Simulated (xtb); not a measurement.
**doublet [C2H7BN2]+: GFN0-xTB**

Aim: energy and gradient of doublet [C2H7BN2]+. 

Program for the calculation: xtb 6.7.1.

12 further runs of the same task are left out: 12 set aside as unsound or not needed.

### 1 The system as given

[C2H7BN2]+ has 12 atoms, charge +1, and is taken as a doublet. As SMILES of the parent species, `B1NCCN1`. The shape is that of a GFN2-xTB optimisation. This is one conformer, not always the lowest. That shape belongs to the parent species and isn't relaxed for this state.

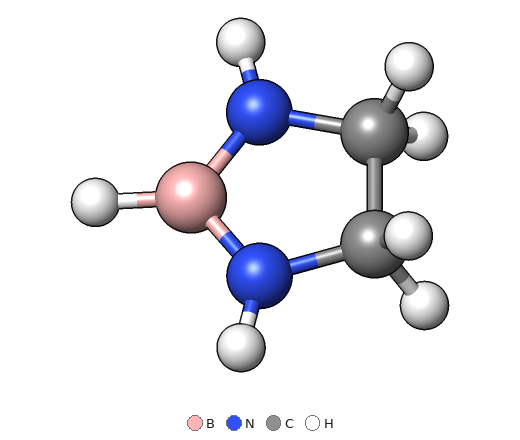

Viewed from a chosen angle; boron pink, nitrogen blue, carbon grey, hydrogen white.

### 2 Energy and forces at GFN0-xTB

Input file detailed.inp:

```
$chrg 1
$spin 1
$end
```

Input file input.xyz:

```xyz
12

B     -0.793320     1.172160     0.226840
N     -0.388780     0.237740     1.190720
C      0.410910    -0.828120     0.624610
C      0.481100    -0.489570    -0.879580
N     -0.273110     0.740090    -1.001370
H     -1.438090     2.123880     0.410790
H     -0.558950     0.208180     2.178700
H     -0.056780    -1.807560     0.791920
H      1.412690    -0.854870     1.074460
H      1.519410    -0.353650    -1.210490
H      0.037730    -1.288730    -1.488910
H     -0.352800     1.140460    -1.917700
```

Run with:

```bash
$ xtb input.xyz --input detailed.inp --gfn 0 --json --grad > run.log
```

Standard output:

```text
* xtb version 6.7.1
[...]
          :  # basis functions                  34          :
[...]
          :  # electrons                        27          :
[...]
 Zeroth order Hamiltonian       ...        0 min,  0.000 sec ( 11.160%)
[...]
         ::                     SUMMARY                     ::
         :::::::::::::::::::::::::::::::::::::::::::::::::::::
         :: total energy             -13.657529547908 Eh    ::
         :: gradient norm              0.034837875681 Eh/a0 ::
         :: HOMO-LUMO gap              5.987478372711 eV    ::
         ::.................................................::
         :: H0 energy                -15.122017140058 Eh    ::
         :: repulsion energy           0.210105116380 Eh    ::
         :: electrostat energy         1.299524442935 Eh    ::
         :: -> Gsolv                   0.000000000000 Eh    ::
         ::    -> Gsasa                0.000000000000 Eh    ::
         ::    -> Gshift               0.000000000000 Eh    ::
         :: dispersion energy         -0.002469257896 Eh    ::
         :: short-range corr.         -0.042672709270 Eh    ::
         :: add. restraining           0.000000000000 Eh    ::
         :: total charge               1.000000000000 e     ::
         :::::::::::::::::::::::::::::::::::::::::::::::::::::
[...]
        14        1.0000           -0.4128593             -11.2345 (HOMO)
        15                         -0.1928235              -5.2470 (LUMO)
[...]
     #   Z          covCN         q      C6AA      α(0)
     1   5 B        2.688     0.225    30.891     9.090
     2   7 N        2.641    -0.615    34.721     8.822
     3   6 C        3.772     0.144    20.491     6.528
     4   6 C        3.772     0.144    20.492     6.529
     5   7 N        2.641    -0.615    34.719     8.822
     6   1 H        0.941     0.245     0.896     1.480
     7   1 H        0.861     0.421     0.442     1.042
     8   1 H        0.923     0.157     1.343     1.813
     9   1 H        0.923     0.158     1.342     1.811
    10   1 H        0.923     0.157     1.343     1.813
    11   1 H        0.923     0.158     1.341     1.811
    12   1 H        0.861     0.421     0.442     1.042
[...]
     #   Z sym  total        # sym  WBO       # sym  WBO       # sym  WBO
 ---------------------------------------------------------------------------
     1   5 B    3.174 --     2 N    1.103     5 N    1.103     6 H    0.914
     2   7 N    3.399 --     1 B    1.103     3 C    1.014     7 H    0.950
                             5 N    0.224
     3   6 C    3.947 --     2 N    1.014     4 C    1.008     8 H    0.940
                             9 H    0.939
     4   6 C    3.947 --     5 N    1.014     3 C    1.008    10 H    0.940
                            11 H    0.939
     5   7 N    3.399 --     1 B    1.103     4 C    1.014    12 H    0.950
                             2 N    0.224
     6   1 H    0.925 --     1 B    0.914
     7   1 H    0.964 --     2 N    0.950
     8   1 H    0.988 --     3 C    0.940
     9   1 H    0.988 --     3 C    0.939
[...]
          | TOTAL ENERGY              -13.657529547908 Eh   |
          | GRADIENT NORM               0.034837875681 Eh/α |
          | HOMO-LUMO GAP               5.987478372711 eV   |
           -------------------------------------------------
[...]
```

Standard error:

```text
normal termination of xtb
```

It took 0.029 s on 1 thread of Intel Xeon 6975P-C (Granite Rapids), shared host.

### 3 Summary of results

Level: GFN0-xTB.

| quantity | value |
| --- | --- |
| total energy | -13.65753 Eh |
| HOMO energy (partly filled) | -11.23 eV |
| LUMO energy | -5.25 eV |
| dispersion energy | -6.48 kJ/mol |
| largest force on an atom | 1.086 eV/Å |
| mean polarisability (D4 model) | 50.6 bohr³ |
